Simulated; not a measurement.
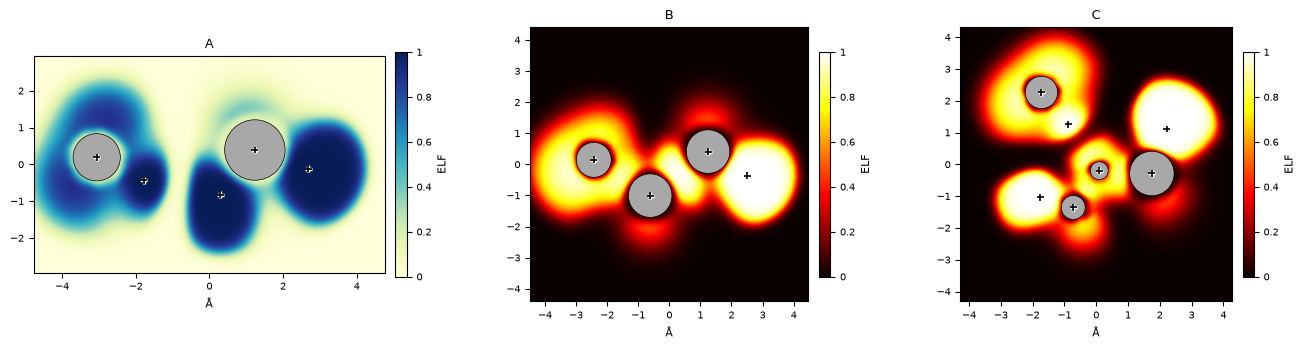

The ELF of 3 systems, each on a plane through atoms (crosses mark nuclei in the plane; grey discs cover the cores).

These are results of an electronic-structure code, RKS PBE0-D4/def2-TZVPP, not measurements.

System 1: GeH$_{4}$···HBr, the plane of atoms H2, Ge1 and H5. The reactant side of a reaction path; geometry: PBE0-D4/def2-TZVP.

```xyz
7

Ge   -0.7888   -0.7050    0.0718
H     0.7493   -0.7457    0.1564
H    -1.1946   -0.1747   -1.3076
H    -1.3203    0.2219    1.1705
H    -1.3249   -2.1271    0.2722
H     1.7683    1.0815   -0.0818
Br    2.1110    2.4491   -0.2815
```

System 2: CH$_{6}$OSi···HCl, the plane of atoms H5, Si1 and O7. The product side of a reaction path; geometry: PBE0-D4/def2-TZVP.

```xyz
11

Si   -1.2299    0.9275    0.0028
Cl    2.9487    0.9694   -1.0463
H    -2.2633    0.2583   -0.8306
H    -1.7132    0.9886    1.4074
H    -0.9147    2.2760   -0.5144
H     1.7413    0.6706   -0.6479
O     0.1902    0.0771   -0.0693
C     0.2824   -1.2749    0.3452
H    -0.3848   -1.9111   -0.2445
H     1.3104   -1.6050    0.1919
H     0.0327   -1.3765    1.4058
```

System 3: H$_{6}$SSi$_{2}$···H$_{2}$, the plane of atoms Si5, Si1 and S7. The product side of a reaction path; geometry: PBE0-D4/def2-TZVP.

```xyz
11

Si   -0.5548    0.8567   -0.9738
H    -0.6240   -3.2474    1.0645
H    -0.2669    2.0854   -1.7637
H    -2.0281    0.6897   -0.8833
Si    0.4293    0.9878    1.1430
H    -0.4601   -2.8530    0.4512
S     0.1145   -0.9056   -2.0011
H     1.9092    0.9525    0.9842
H     0.0059   -0.1683    1.9743
H     0.0531    2.2538    1.8291
H     1.4222   -0.6516   -1.8243
```

**Match each panel to its system.**

Panel A is system 1, GeH$_{4}$···HBr: the plane holds Ge, H and Br. H2···H6 (2.11 Å): the ELF dips to about 0.05 between them: a non-bonded, intermolecular contact. Panel B is system 3, H$_{6}$SSi$_{2}$···H$_{2}$: the plane holds Si, S and H. Si–S (2.15 Å): the ELF peaks at about 0.90 between the atoms, as expected for localised, covalent bonding. Panel C is system 2, CH$_{6}$OSi···HCl: the plane holds Si, Cl, H, O and C. O7···H6 (1.76 Å): the ELF dips to about 0.20 between them.

Time and hardware: 3 timed runs behind this (PBE0-D4/def2-TZVPP; inputs of 7 to 11 atoms) took 1.6 to 3.6 s of wall time each, on 4 threads of Arm Neoverse V1 or Arm Neoverse V2. Launch command: `dft run in.yaml --threads 4 --pin off --events-out ev --progress --plain --max-ram 9574MiB`. The hosts were shared with other jobs. The program was a development build.
